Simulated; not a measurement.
**SiPH₃ (singlet): inputs that go wrong at a displaced geometry (v2)**

2 inputs are run for SiPH₃ (singlet) as typed; the log has to tell whether the result can be used and what must change.

Program: an electronic-structure code, Gaussian basis. Level of theory: the settings change from run to run. These are calculated values, not measurements.

9 further runs of the same task are left out: 9 set aside as unsound or not needed. Runs told in other sessions of the task aren't counted.

## (1) What is computed

The geometry is a PBE0/def2-TZVP stationary point (not a proven minimum) with its atoms shifted at random (size 0.100 Å).

5 atoms, charge 0, spin multiplicity 1.

Atoms are counted from 1 here; the program's logs count them from 0.

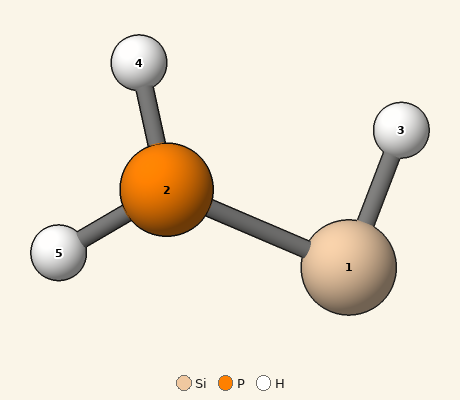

The structure; silicon light orange, phosphorus orange, hydrogen white; atoms are numbered from 1 in the order of the file.

## (2) Attempt 1

Input file in.yaml:

```yaml
crystal:
  periodic: [false, false, false]
  atoms:
    - {symbol: Si, position_ang: [0.043138, 0.080644, 1.167062]}
    - {symbol: P, position_ang: [-0.005619, -0.019775, -0.989255]}
    - {symbol: H, position_ang: [0.014692, -1.466330, 1.192738]}
    - {symbol: H, position_ang: [-0.525213, -1.171266, -1.604627]}
    - {symbol: H, position_ang: [-0.518830, 0.998201, -1.707871]}
basis:
  gaussian: {orbitals: STO-3G}
hamiltonian: {xc: pbe0}
correlation: {method: sc_nevpt2, electrons: valence, active_space: {window: {electrons: 2, orbitals: 2}}}
```

Started as:

```
$ dft run in.yaml --threads 1 --pin off --events-out ev --progress --plain --max-ram 2393MiB
```

The program printed:

```text
Error: invalid value for `correlation.active_space`: it starts from restricted Hartree–Fock orbitals; set hamiltonian.xc: hf without magnetization.spin_polarized
```

It took 0.03 s on 1 thread of Arm Neoverse V1, shared host.

Diagnosis: The run was refused. An active space is asked on a functional's orbitals. To mend it, start from Hartree-Fock.

## (3) Attempt 2

Input file in.yaml:

```yaml
crystal:
  periodic: [false, false, false]
  atoms:
    - {symbol: Si, position_ang: [0.043138, 0.080644, 1.167062]}
    - {symbol: P, position_ang: [-0.005619, -0.019775, -0.989255]}
    - {symbol: H, position_ang: [0.014692, -1.466330, 1.192738]}
    - {symbol: H, position_ang: [-0.525213, -1.171266, -1.604627]}
    - {symbol: H, position_ang: [-0.518830, 0.998201, -1.707871]}
basis:
  gaussian: {orbitals: cc-pVDZ}
magnetization: {spin_polarized: false}
correlation: {method: fic_mrcisd_q, electrons: outside_noble_gas}
accuracy: high
```

Launched as before.

The program printed:

```text
Error: this correlation method needs an active space: name one as the reference
```

Wall time 0.03 s (1 thread of Arm Neoverse V1, shared host).

**Diagnosis.** The run was refused. This method needs an active space and has none. Cure: add an active_space block.

## (4) How the runs ended

| attempt | level | ended | cause | time |
| --- | --- | --- | --- | --- |
| 1 | NEVPT2(2,2)/STO-3G | refused | an active space is asked on a functional's orbitals | 0.03 s |
| 2 | 'fic_mrcisd_q'/cc-pVDZ | refused | this method needs an active space and has none | 0.03 s |

2 refused.
